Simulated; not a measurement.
The polonium ion Po⁸²⁺ in the configuration 1s1 4s1 (high spin). The calculation used the in-house radial solver at this level: scalar-relativistic Kohn-Sham, PBE, spin-polarised, spherical densities, finite nucleus.

```
Z 84
configuration 1s1 4s1
relativity scalar-relativistic
functional pbe,pbe
spin polarised
nucleus finite rms 5.5628 fm
c 137.035999084
```

Wanted: the number of electrons inside radius r (solid) and the radial density 4πr²ρ (dashed).

The count levels off at 2 electrons. Half of them lie within 0.0402 bohr, 90 % within 0.334 bohr and 99 % within 0.442 bohr. The radial density has a minimum at 0.0686 bohr, where the count stands at 1.0; this parts the shells that the density resolves.

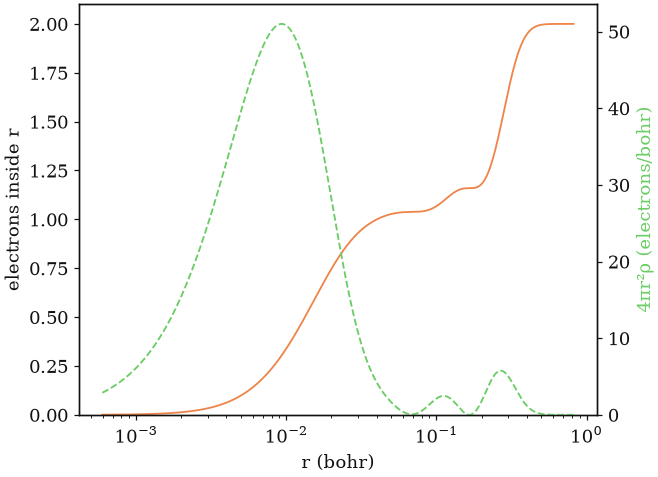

Timing: the run behind this took 0.06 s (wall time) on one thread (processor not recorded).
